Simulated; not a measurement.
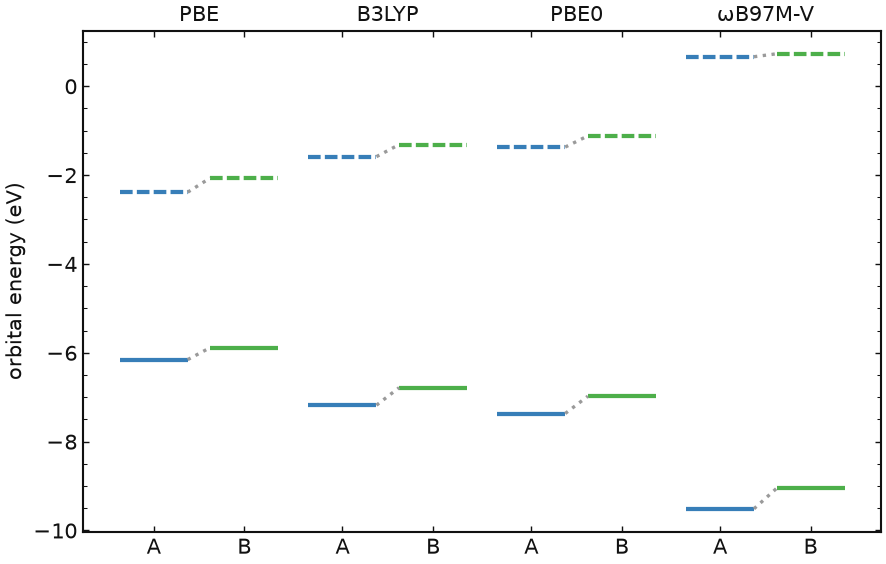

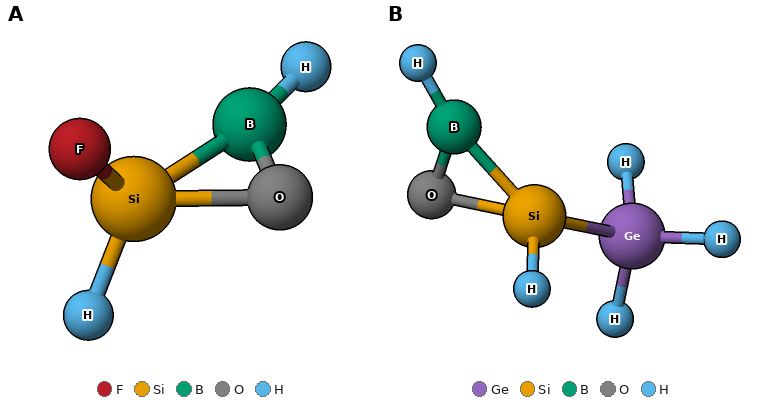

One change: A, BSiH₂OF (SMILES F[Si@H]1BO1), becomes B, BGeSiH₅O (SMILES [GeH3][Si@H]1BO1). F on Si is replaced by GeH₃. HOMO (solid) and LUMO (dashed) computed in def2-TZVPP at PBE0-D4/def2-TZVP geometries, both minima by their frequencies, gas phase. Empty levels above zero depend strongly on the basis.

What does the change do to HOMO and LUMO?

Answer. PBE: the HOMO rises by 0.27 eV, the LUMO rises by 0.32 eV, and the separation goes from 3.77 to 3.82 eV. B3LYP: the HOMO rises by 0.40 eV, the LUMO rises by 0.27 eV, and the separation goes from 5.60 to 5.47 eV. PBE0: the HOMO rises by 0.39 eV, the LUMO rises by 0.25 eV, and the separation goes from 6.00 to 5.86 eV. ωB97M-V: the HOMO rises by 0.46 eV, the LUMO rises by 0.07 eV, and the separation goes from 10.18 to 9.78 eV.

Do the functionals agree on the effect?

Answer. They agree on the direction for both levels; the HOMO shift lies between 0.27 and 0.46 eV and the LUMO shift between 0.07 and 0.32 eV, while the separations themselves differ by up to 6.4 eV between functionals.
